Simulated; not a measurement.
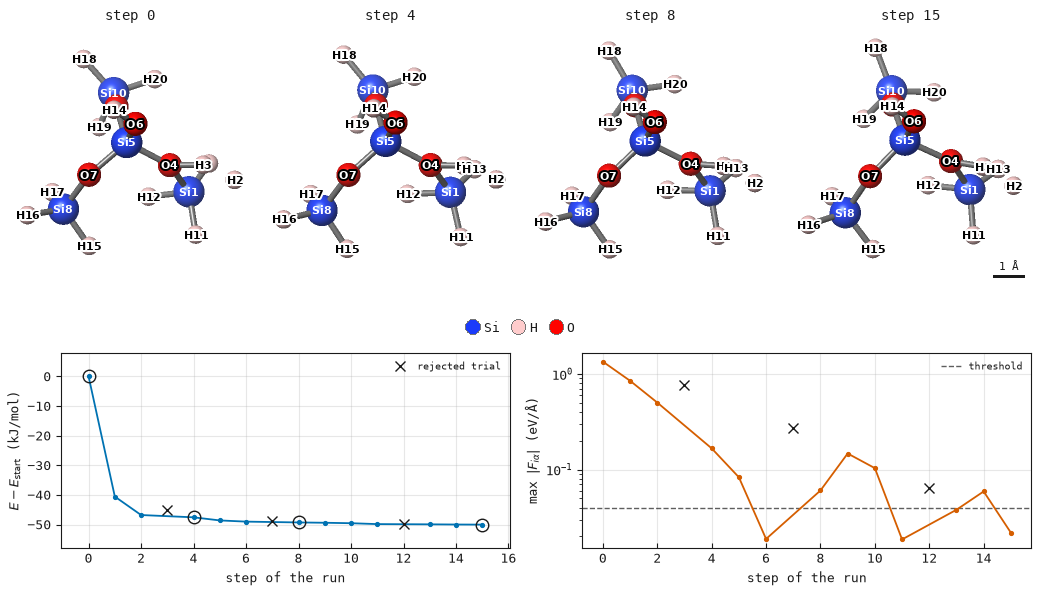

Frames of a constrained relaxation of Si4H12O4, marked on the history of the run. The picture is a ball-and-stick view, seen at a tilt.

The reaction that was planned forms Si1–O4, H2–H3 and breaks Si1–H2, H3–O4 (atoms numbered from 1 in input order).

Theory: RKS PBE0-D4/def2-SVP. Set-up: held fixed: the distance between atoms 1 (Si) and 4 (O), the distance between atoms 2 (H) and 3 (H), the distance between atoms 1 (Si) and 2 (H), the distance between atoms 3 (H) and 4 (O), counting from 1; force threshold 0.04 eV/Å; at most 150 steps.

> What happens along the run?

After 12 accepted moves (15 points after the start) the energy has fallen by 50.0 kJ/mol. The largest force component left free by the constraints goes from 1.4 to 0.022 eV/Å. The line search rejected the trial steps at points 3, 7, 12 of the run, counted from 0. The forces were under the threshold at step 6 (counted from 0), but the run went on from there. The atom that moves furthest after the best rigid fit is an H atom (0.56 Å). By element the largest moves are H 0.56 Å, O 0.14 Å, Si 0.14 Å. Among the contacts that change: O–Si 1.625 → 1.698 Å, O–Si 1.627 → 1.670 Å, H–Si 1.454 → 1.489 Å, H–Si 1.497 → 1.530 Å. Among the angles between lasting bonds that change: H–Si–H 134.3° → 117.0°, O–Si–H 108.2° → 118.6°, O–Si–H 110.6° → 118.6°. Among other motions, groups turn about O–Si by about 30°. From step 0 to 4: H atoms move most (0.27 Å), energy −47.6 kJ/mol. From step 4 to 8: H atoms move most (0.25 Å), energy −1.73 kJ/mol. From step 8 to 15: an H atom moves most (0.27 Å), energy −0.74 kJ/mol.

```json
{"step": "0", "E − E(0), kJ/mol": "0.00", "largest force component, eV/Å": "1.3503", "note": ""}
{"step": "1", "E − E(0), kJ/mol": "-40.56", "largest force component, eV/Å": "0.8512", "note": ""}
{"step": "2", "E − E(0), kJ/mol": "-46.79", "largest force component, eV/Å": "0.5035", "note": ""}
{"step": "3", "E − E(0), kJ/mol": "-45.23", "largest force component, eV/Å": "0.7608", "note": "rejected"}
{"step": "4", "E − E(0), kJ/mol": "-47.56", "largest force component, eV/Å": "0.1670", "note": ""}
{"step": "5", "E − E(0), kJ/mol": "-48.61", "largest force component, eV/Å": "0.0832", "note": ""}
{"step": "6", "E − E(0), kJ/mol": "-49.01", "largest force component, eV/Å": "0.0188", "note": ""}
{"step": "7", "E − E(0), kJ/mol": "-48.83", "largest force component, eV/Å": "0.2716", "note": "rejected"}
{"step": "8", "E − E(0), kJ/mol": "-49.29", "largest force component, eV/Å": "0.0606", "note": ""}
{"step": "9", "E − E(0), kJ/mol": "-49.39", "largest force component, eV/Å": "0.1476", "note": ""}
{"step": "10", "E − E(0), kJ/mol": "-49.55", "largest force component, eV/Å": "0.1037", "note": ""}
{"step": "11", "E − E(0), kJ/mol": "-49.85", "largest force component, eV/Å": "0.0186", "note": ""}
{"step": "12", "E − E(0), kJ/mol": "-49.85", "largest force component, eV/Å": "0.0650", "note": "rejected"}
{"step": "13", "E − E(0), kJ/mol": "-49.93", "largest force component, eV/Å": "0.0380", "note": ""}
{"step": "14", "E − E(0), kJ/mol": "-49.99", "largest force component, eV/Å": "0.0592", "note": ""}
{"step": "15", "E − E(0), kJ/mol": "-50.03", "largest force component, eV/Å": "0.0219", "note": ""}
```

The PBE0-D4/def2-SVP run behind this (20 atoms in its input) took 36 s on one NVIDIA H100 GPU, with 4 threads of AMD EPYC 7R13. The command was `dft run in.yaml --threads 4 --pin off --events-out ev --progress --plain --max-ram 46080MiB --backend cuda --devices 0, --max-vram 37GiB`. The host and GPU were shared, and the program was a development build.
